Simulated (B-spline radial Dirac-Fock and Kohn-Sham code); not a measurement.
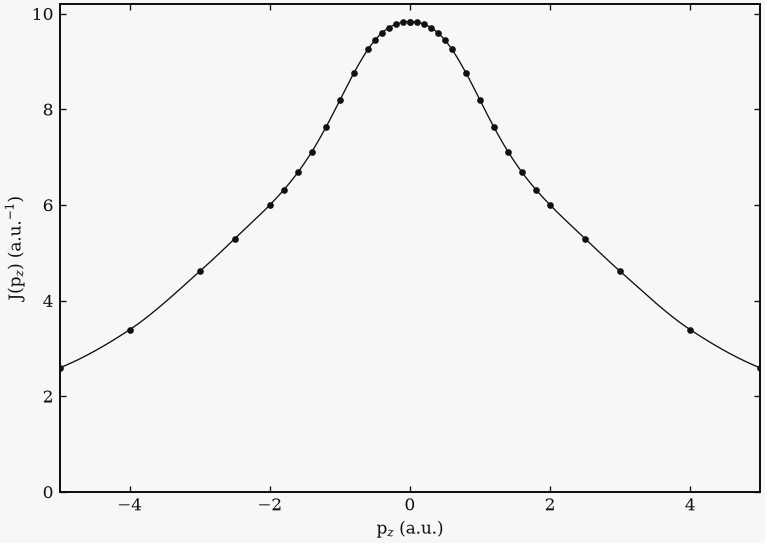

The total Compton profile J(pz). System: Fm²⁺, configuration [Rn] 5f12. Level of theory: the impulse approximation on the Dirac–Fock momentum density (average of configuration); calculated with a B-spline radial code.

> What is the area under the whole profile, from −∞ to ∞?

98, the number of electrons.
